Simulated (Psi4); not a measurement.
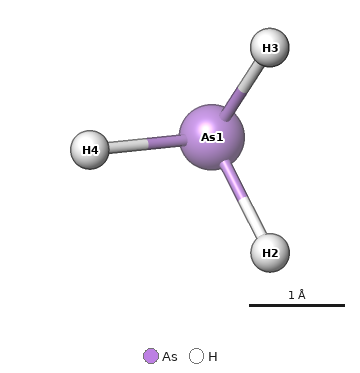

**Figure 1.** The structure as given in the input (ball-and-stick view, seen at a tilt; atoms are numbered from 1 in the order of the input).

**AsH$_{3}$: property calculation**

The run: property calculation of AsH$_{3}$. Method and program: PBE/def2-TZVP, RKS (Psi4 1.11).

The geometry comes from this level: PBE0-D4/def2-TZVP.

### Input file (calc.inp)
```
memory 1600 MB

molecule m {
  0 1
  As    -0.215800     0.487600    -0.346000
  H      0.349900     0.630300     1.059400
  H     -1.068000    -0.705500     0.061100
  H      0.933900    -0.412500    -0.774500
  symmetry c1
}

set basis def2-TZVP
set reference rks
set puream true
set scf_type df
set dft_radial_points 99
set dft_spherical_points 590
set df_basis_scf def2-universal-jkfit

E, wfn = energy("pbe", return_wfn=True)
oeprop(wfn, "DIPOLE", "QUADRUPOLE", "MULLIKEN_CHARGES", "LOWDIN_CHARGES", title="PBE")
```

Launch command:
```bash
psi4 -i calc.inp -o calc.out -n 1
```

### What the program printed
```
Psi4 1.11 release

   => Loading Basis Set <=

    Name: DEF2-TZVP
    Role: ORBITAL
    Keyword: BASIS

         ---------------------------------------------------------
                                   SCF
                              RKS Reference
                        1 Threads,   1525 MiB Core
         ---------------------------------------------------------

  ==> Geometry <==

    Molecular point group: c1
    Full point group: C1

    Geometry (in Angstrom), charge = 0, multiplicity = 1:

       Center              X                  Y                   Z               Mass
    ------------   -----------------  -----------------  -----------------  -----------------
         AS          -0.011161123744     0.025219846923    -0.017895036217    74.921594570000
         H            0.554538876256     0.167919846923     1.387504963783     1.007825032230
         H           -0.863361123744    -1.167880153077     0.389204963783     1.007825032230
         H            1.138538876256    -0.874880153077    -0.446395036217     1.007825032230

  Running in c1 symmetry.

  Rotational constants: A =      3.74442  B =      3.74426  C =      3.49086 [cm^-1]
  Rotational constants: A = 112254.75169  B = 112250.16875  C = 104653.23335 [MHz]
  Nuclear repulsion =   35.153177936618192

  Charge       = 0
  Multiplicity = 1
  Electrons    = 36
  Nalpha       = 18
  Nbeta        = 18

  ==> Algorithm <==

  SCF Algorithm Type is DF.
  DIIS enabled.
  MOM disabled.
  Fractional occupation disabled.
  Guess Type is SAD.
  Energy threshold   = 1.00e-06
  Density threshold  = 1.00e-06
  Integral threshold = 1.00e-12

  ==> Primary Basis <==

  Basis Set: DEF2-TZVP
    Blend: DEF2-TZVP
    Number of shells: 28
    Number of basis functions: 66
    Number of Cartesian functions: 73
    Spherical Harmonics?: true
    Max angular momentum: 3

  ==> DFT Potential <==

   => LibXC <=

    Version 7.1.2

   => Composite Functional: PBE <=

    PBE GGA Exchange-Correlation Functional

    Deriv               =              1
    GGA                 =           TRUE
    Meta                =          FALSE

    Exchange Hybrid     =          FALSE
    MP2 Hybrid          =          FALSE

   => Exchange Functionals <=

    1.0000     XC_GGA_X_PBE

   => Correlation Functionals <=

    1.0000     XC_GGA_C_PBE

   => LibXC Density Thresholds  <==

    XC_GGA_C_PBE:  1.00E-12
    XC_GGA_X_PBE:  1.00E-15

   => Molecular Quadrature <=

    Radial Scheme          =       TREUTLER
    Pruning Scheme         =           NONE
    Nuclear Scheme         =       TREUTLER

    Blocking Scheme        =         OCTREE
    BS radius alpha        =              1
    Pruning alpha          =              1
    Radial Points          =             99
    Spherical Points       =            590
    Total Points           =         222936
    Total Blocks           =           1643
    Max Points             =            256
    Max Functions          =             66
    Weights Tolerance      =       1.00E-15

   => Loading Basis Set <=

    Name: DEF2-UNIVERSAL-JKFIT
    Role: JKFIT
    Keyword: DF_BASIS_SCF

  ==> Integral Setup <==

  DFHelper Memory: AOs need 0.012 GiB; user supplied 0.735 GiB.
  SCF_SUBTYPE=INCORE selected. In-core MEM_DF algorithm will be used.
  Using in-core AOs.

  ==> MemDFJK: Density-Fitted J/K Matrices <==

    J tasked:                   Yes
    K tasked:                    No
    wK tasked:                   No
    Memory [MiB]:               753
    Algorithm:                 Core
    Schwarz Cutoff:           1E-12
    Mask sparsity (%):       0.0000
    Fitting Condition:        1E-10

   => Auxiliary Basis Set <=

  Basis Set: DEF2-UNIVERSAL-JKFIT
    Blend: DEF2-UNIVERSAL-JKFIT
    Number of shells: 78
    Number of basis functions: 320
    Number of Cartesian functions: 431
    Spherical Harmonics?: true
    Max angular momentum: 5

  Cached 100.0% of DFT collocation blocks in 0.382 [GiB].

  Minimum eigenvalue in the overlap matrix is 1.4554623402E-02.
  Reciprocal condition number of the overlap matrix is 3.0816720757E-03.
    Using symmetric orthogonalization.

  ==> Pre-Iterations <==

  SCF Guess: Superposition of Atomic Densities via on-the-fly atomic UHF (no occupation information).

   -------------------------
    Irrep   Nso     Nmo
   -------------------------
     A         66      66
   -------------------------
    Total      66      66
   -------------------------

  ==> Iterations <==

                           Total Energy        Delta E     RMS |[F,P]|

   @DF-RKS iter SAD: -2234.36292429026480   -2.23436e+03   0.00000e+00
   @DF-RKS iter   1: -2235.80503662341744   -1.44211e+00   4.48143e-02 ADIIS/DIIS
   @DF-RKS iter   2: -2232.89528843177459    2.90975e+00   8.67339e-02 ADIIS/DIIS
   @DF-RKS iter   3: -2237.20662633794473   -4.31134e+00   1.17340e-02 ADIIS/DIIS
   @DF-RKS iter   4: -2237.30612166264109   -9.94953e-02   2.24436e-03 ADIIS/DIIS
   @DF-RKS iter   5: -2237.31594367752359   -9.82201e-03   5.18881e-04 ADIIS/DIIS
   @DF-RKS iter   6: -2237.31654721032510   -6.03533e-04   7.53696e-05 DIIS
   @DF-RKS iter   7: -2237.31656171805571   -1.45077e-05   4.65574e-06 DIIS
   @DF-RKS iter   8: -2237.31656177029481   -5.22391e-08   3.68934e-07 DIIS
  Energy and wave function converged.

  ==> Post-Iterations <==

   Electrons on quadrature grid:
      Ntotal   =   36.0000001387 ; deviation = 1.387e-07

    Orbital Energies [Eh]
    ---------------------

    Doubly Occupied:

       1A   -424.115440     2A    -53.194035     3A    -47.575886
       4A    -47.575886     5A    -47.574355     6A     -6.726612
       7A     -4.830239     8A     -4.830239     9A     -4.825440
      10A     -1.504369    11A     -1.504369    12A     -1.500853
      13A     -1.500853    14A     -1.498848    15A     -0.579923
      16A     -0.328718    17A     -0.328715    18A     -0.245768

    Virtual:

      19A     -0.006921    20A     -0.006917    21A      0.007118
      22A      0.173502    23A      0.173503    24A      0.178965
      25A      0.181454    26A      0.181455    27A      0.266569
      28A      0.334869    29A      0.362208    30A      0.362209
      31A      0.471565    32A      0.471571    33A      0.528832
      34A      0.962679    35A      0.962681    36A      0.979883
      37A      0.988869    38A      1.025425    39A      1.025434
      40A      1.049298    41A      1.049301    42A      1.139717
      43A      1.247917    44A      1.278772    45A      1.278784
      46A      1.635585    47A      1.635599    48A      1.697967
      49A      1.771144    50A      1.928990    51A      1.929013
      52A      2.102463    53A      2.134173    54A      2.134187
      55A      2.277486    56A      2.315371    57A      2.315384
      58A      2.602020    59A      2.844943    60A      2.844956
      61A      2.999176    62A      2.999179    63A      3.006845
      64A      3.410089    65A      3.410094    66A      5.850484

    Final Occupation by Irrep:
              A
    DOCC [    18 ]
    NA   [    18 ]
    NB   [    18 ]

  @DF-RKS Final Energy: -2237.31656177029481

   => Energetics <=

    Nuclear Repulsion Energy =             35.1531779366181922
    One-Electron Energy =               -3185.9188515915247990
    Two-Electron Energy =                 997.2162788846205785
    DFT Exchange-Correlation Energy =     -83.7671670000086550
    Empirical Dispersion Energy =           0.0000000000000000
    VV10 Nonlocal Energy =                  0.0000000000000000
    Total Energy =                      -2237.3165617702948111

Computation Completed

Properties will be evaluated at   0.000000,   0.000000,   0.000000 [a0]

Properties computed using the SCF density matrix

 Multipole Moments:

 ------------------------------------------------------------------------------------
     Multipole            Electronic (a.u.)      Nuclear  (a.u.)        Total (a.u.)
 ------------------------------------------------------------------------------------

 L = 1.  Multiply by 2.5417464519 to convert [e a0] to [Debye]
 Dipole X            :         -0.8325812            0.8719188            0.0393375
 Dipole Y            :          1.8812665           -1.9702011           -0.0889346
 Dipole Z            :         -1.3348759            1.3979791            0.0631032
 Magnitude           :                                                    0.1159259

 ------------------------------------------------------------------------------------

	total time  =          3 seconds =       0.05 minutes

Properties will be evaluated at   0.000000,   0.000000,   0.000000 [a0]

Properties computed using the PBE density matrix

 Multipole Moments:

 ------------------------------------------------------------------------------------
     Multipole            Electronic (a.u.)      Nuclear  (a.u.)        Total (a.u.)
 ------------------------------------------------------------------------------------

 L = 1.  Multiply by 2.5417464519 to convert [e a0] to [Debye]
 Dipole X            :         -0.8325812            0.8719188            0.0393375
 Dipole Y            :          1.8812665           -1.9702011           -0.0889346
 Dipole Z            :         -1.3348759            1.3979791            0.0631032
 Magnitude           :                                                    0.1159259

 L = 2.  Multiply by 1.3450342976 to convert [e a0^2] to [Debye ang]
 Quadrupole XX       :        -23.1804976            8.4037419          -14.7767557
 Quadrupole XY       :          0.0154548            0.3429881            0.3584428
 Quadrupole XZ       :         -0.0106406           -0.2437111           -0.2543517
 Quadrupole YY       :        -23.2078581            7.7797281          -15.4281300
 Quadrupole YZ       :          0.0244138            0.5502789            0.5746928
 Quadrupole ZZ       :        -23.1911067            8.1651923          -15.0259144
 Traceless XX        :          0.0126566            0.2875211            0.3001777
 Traceless YY        :         -0.0147040           -0.3364927           -0.3511966
 Traceless ZZ        :          0.0020474            0.0489716            0.0510190

 ------------------------------------------------------------------------------------
  Mulliken Charges: (a.u.)
   Center  Symbol    Alpha    Beta     Spin     Total
       1    AS    16.59482 16.59482  0.00000 -0.18963
       2     H     0.46839  0.46839  0.00000  0.06321
       3     H     0.46839  0.46839  0.00000  0.06321
       4     H     0.46840  0.46840  0.00000  0.06321

   Total alpha = 18.00000, Total beta = 18.00000, Total charge = -0.00000

  Lowdin Charges: (a.u.)
   Center  Symbol    Alpha    Beta     Spin     Total
       1    AS    16.46625 16.46625  0.00000  0.06751
       2     H     0.51125  0.51125  0.00000 -0.02250
       3     H     0.51125  0.51125  0.00000 -0.02251
       4     H     0.51125  0.51125  0.00000 -0.02250

  Total alpha = 18.00000, Total beta = 18.00000, Total charge = -0.00000

    Psi4 run time: 0:00:03.00
```

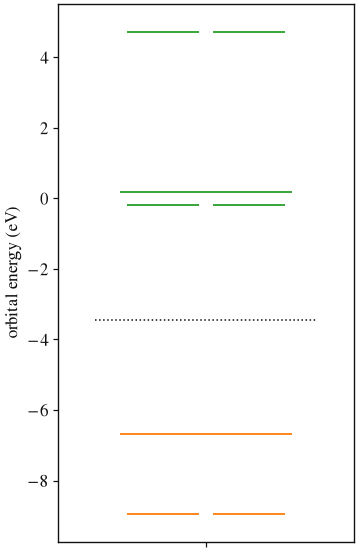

**Figure 2.** Orbital energies near the frontier; the dotted line parts filled from empty levels, and levels within 0.02 eV of each other stand side by side. Highest filled −6.69 eV, lowest empty −0.19 eV, 6.50 eV apart.

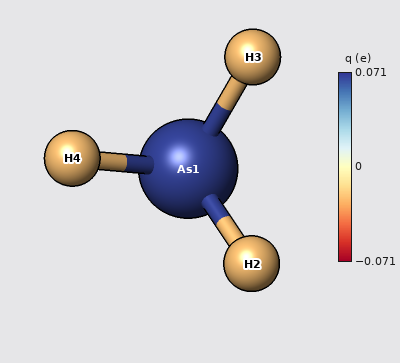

**Figure 3.** Löwdin charges, as the colour of each atom (ball-and-stick view, seen at a tilt; atoms are numbered from 1 in the order of the input). By element: As +0.07 and H −0.02 e.

### Results in brief

```csv
quantity,value
outcome,converged
total energy,−2237.316562 hartree
basis functions,66
HOMO,−6.69 eV
LUMO,−0.19 eV
dipole moment,0.29 D
hardware,"1 thread of AMD EPYC (Zen 5), 16 GiB of memory available, shared host"
wall time,3.9 s
peak memory,0.64 GiB
```
